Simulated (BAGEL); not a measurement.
# CHBClFO (SMILES FC1OB1Cl) at HF/3-21G (density fitting with qzvpp-jkfit)

What is the vertical ionisation energy of CHBClFO at HF/3-21G (density fitting with qzvpp-jkfit)? 

The results are computed with BAGEL 1.2.2.

2 further runs of the same task are left out: 2 set aside as unsound or not needed.

## (1) Starting point

CHBClFO has 6 atoms, charge 0, and is taken as a singlet. SMILES: `FC1OB1Cl`. The coordinates come from a PBE0-D4/def2-TZVP relaxation.

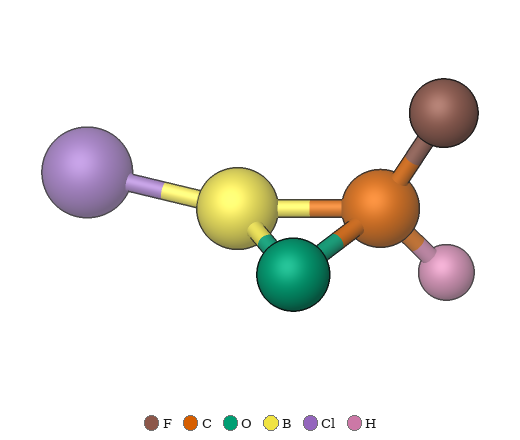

The structure, seen from a chosen angle (fluorine brown, carbon orange, oxygen teal, boron yellow, chlorine purple, hydrogen pink).

## (2) The energy at HF/3-21G (density fitting with qzvpp-jkfit)

Input file job.json:

```json
{ "bagel" : [

{
  "title" : "molecule",
  "basis" : "3-21g",
  "df_basis" : "qzvpp-jkfit",
  "angstrom" : true,
  "geometry" : [
    { "atom" : "F", "xyz" : [   -0.276000,   -1.630800,    0.652800 ] },
    { "atom" : "C", "xyz" : [   -0.007100,   -0.311100,    0.617700 ] },
    { "atom" : "O", "xyz" : [    1.091300,    0.017600,   -0.302500 ] },
    { "atom" : "B", "xyz" : [   -0.111800,    0.466800,   -0.666600 ] },
    { "atom" : "Cl", "xyz" : [   -0.812000,    1.324200,   -1.969000 ] },
    { "atom" : "H", "xyz" : [    0.157700,    0.069100,    1.621300 ] }
  ]
},
{ "title" : "hf" },
{ "title" : "print", "file" : "orbitals.molden", "orbitals" : true }

]}
```

Command:

```console
BAGEL_NUM_THREADS=1 BAGEL job.json > job.out
```

What it wrote:

```text
* using 1 threads per process

  ===============================================================
  ===============================================================

  *** Geometry ***

  { "atom" : "F", "xyz" : [     -0.521564,     -3.081765,      1.233613 ] },
  { "atom" : "C", "xyz" : [     -0.013417,     -0.587894,      1.167284 ] },
  { "atom" : "O", "xyz" : [      2.062258,      0.033259,     -0.571642 ] },
  { "atom" : "B", "xyz" : [     -0.211271,      0.882124,     -1.259691 ] },
  { "atom" : "Cl", "xyz" : [     -1.534458,      2.502375,     -3.720871 ] },
  { "atom" : "H", "xyz" : [      0.298010,      0.130580,      3.063813 ] },

  Number of auxiliary basis functions:      450

  Since a DF basis is specified, we compute 2- and 3-index integrals:
    o Being stored without compression. Storage requirement is 0.009 GB

  Number of basis functions:       51
  Number of electrons      :       46

    * METHOD: MOLECULE                             0.13

  *** RHF ***

  === Nuclear Repulsion ===
   190.3894835312

      * DIIS with orbital gradients will be used.

  === RHF iteration (3-21g) ===
      0       -693.27581069          0.02678297           0.04
      1       -693.37444511          0.01942061           0.03
      2       -693.43253290          0.00198137           0.03
      3       -693.43377492          0.00105189           0.03
      4       -693.43401502          0.00014811           0.03
      5       -693.43402857          0.00005332           0.03
      6       -693.43403015          0.00002208           0.03
      7       -693.43403046          0.00000594           0.03
      8       -693.43403049          0.00000218           0.03
      9       -693.43403049          0.00000089           0.03
     10       -693.43403049          0.00000029           0.03
     11       -693.43403049          0.00000006           0.03
     12       -693.43403049          0.00000003           0.04
     13       -693.43403049          0.00000001           0.03
     14       -693.43403049          0.00000000           0.03
    * SCF iteration converged.

    * Permanent dipole moment:
           (    0.347090,    -0.482846,    -0.586450) a.u.

    * METHOD: HF                                   0.62

    * METHOD: PRINT                                0.01

  ===============================================================
```

Run time: 0.93 s. Hardware: 1 thread of Arm Neoverse V2, shared host.

## (3) The doublet cation

Input file hf.json:

```json
{ "bagel" : [

{
  "title" : "molecule",
  "basis" : "3-21g",
  "df_basis" : "qzvpp-jkfit",
  "angstrom" : true,
  "geometry" : [
    { "atom" : "F", "xyz" : [   -0.276000,   -1.630800,    0.652800 ] },
    { "atom" : "C", "xyz" : [   -0.007100,   -0.311100,    0.617700 ] },
    { "atom" : "O", "xyz" : [    1.091300,    0.017600,   -0.302500 ] },
    { "atom" : "B", "xyz" : [   -0.111800,    0.466800,   -0.666600 ] },
    { "atom" : "Cl", "xyz" : [   -0.812000,    1.324200,   -1.969000 ] },
    { "atom" : "H", "xyz" : [    0.157700,    0.069100,    1.621300 ] }
  ]
},
{
  "title" : "uhf",
  "charge" : 1,
  "nopen" : 1
},
{
  "title" : "print",
  "file" : "orbitals.molden",
  "orbitals" : true
}

]}
```

Command:

```console
BAGEL_NUM_THREADS=1 BAGEL hf.json > hf.out
```

What it wrote:

```text
* using 1 threads per process

  ===============================================================
  ===============================================================

  *** Geometry ***

  { "atom" : "F", "xyz" : [     -0.521564,     -3.081765,      1.233613 ] },
  { "atom" : "C", "xyz" : [     -0.013417,     -0.587894,      1.167284 ] },
  { "atom" : "O", "xyz" : [      2.062258,      0.033259,     -0.571642 ] },
  { "atom" : "B", "xyz" : [     -0.211271,      0.882124,     -1.259691 ] },
  { "atom" : "Cl", "xyz" : [     -1.534458,      2.502375,     -3.720871 ] },
  { "atom" : "H", "xyz" : [      0.298010,      0.130580,      3.063813 ] },

  Number of auxiliary basis functions:      450

  Since a DF basis is specified, we compute 2- and 3-index integrals:
    o Being stored without compression. Storage requirement is 0.009 GB

  Number of basis functions:       51
  Number of electrons      :       46

    * METHOD: MOLECULE                             0.13

  *** Open-shell HF ***

  === Nuclear Repulsion ===
   190.3894835312

      * DIIS with orbital gradients will be used.

  === UHF iteration (3-21g) ===
      0       -692.79938245          0.05860730           0.07
      1       -692.92667902          0.04763877           0.06
      2       -692.97472080          0.03546437           0.07
      3       -693.02713591          0.00295279           0.06
      4       -693.02885853          0.00178260           0.07
      5       -693.03054020          0.00133297           0.06
      6       -693.03174767          0.00086582           0.06
      7       -693.03254903          0.00050334           0.06
      8       -693.03286381          0.00018886           0.06
      9       -693.03289680          0.00010597           0.06
     10       -693.03290780          0.00006850           0.06
     11       -693.03291191          0.00005010           0.06
     12       -693.03291455          0.00003718           0.06
     13       -693.03291591          0.00002850           0.07
     14       -693.03291705          0.00002051           0.07
     15       -693.03291770          0.00001290           0.07
     16       -693.03291797          0.00000901           0.07
     17       -693.03291801          0.00000614           0.06
     18       -693.03291804          0.00000467           0.06
     19       -693.03291806          0.00000315           0.06
     20       -693.03291807          0.00000193           0.06
     21       -693.03291808          0.00000148           0.07
     22       -693.03291808          0.00000127           0.07
     23       -693.03291808          0.00000106           0.07
     24       -693.03291808          0.00000068           0.06
     25       -693.03291808          0.00000044           0.06
     26       -693.03291808          0.00000029           0.07
     27       -693.03291808          0.00000017           0.07
     28       -693.03291808          0.00000011           0.06
     29       -693.03291808          0.00000007           0.07
     30       -693.03291808          0.00000004           0.06
     31       -693.03291808          0.00000003           0.06
     32       -693.03291808          0.00000002           0.06
     33       -693.03291808          0.00000002           0.06
     34       -693.03291808          0.00000002           0.07
     35       -693.03291808          0.00000001           0.07
     36       -693.03291808          0.00000001           0.07
    * SCF iteration converged.

    * S^2 (UHF) is 0.7717

    * Permanent dipole moment:
           (   -0.015010,    -0.441713,    -1.187032) a.u.

    * METHOD: UHF                                  2.52

    * METHOD: PRINT                                0.00

  ===============================================================
```

It took 2.8 s on 1 thread of Arm Neoverse V2, shared host.

## (4) Outcome

At HF/3-21G (density fitting with qzvpp-jkfit):

| quantity | value |
| --- | --- |
| singlet CHBClFO: total energy | -693.43403 Eh |
| singlet CHBClFO: dipole moment | 2.12 D |
| singlet CHBClFO: HOMO energy | -12.07 eV |
| singlet CHBClFO: LUMO energy | 3.18 eV |
| singlet CHBClFO: HOMO–LUMO gap | 15.25 eV |
| doublet cation: total energy | -693.03292 Eh |
| doublet cation: ⟨S²⟩ | 0.772 |
| vertical ionisation energy (to the doublet cation) | 10.915 eV |

In words: Removing an electron at fixed nuclei costs 10.91 eV (1053 kJ/mol). The negative HOMO energy of the first species, 12.07 eV, lies 1.16 eV above that difference.
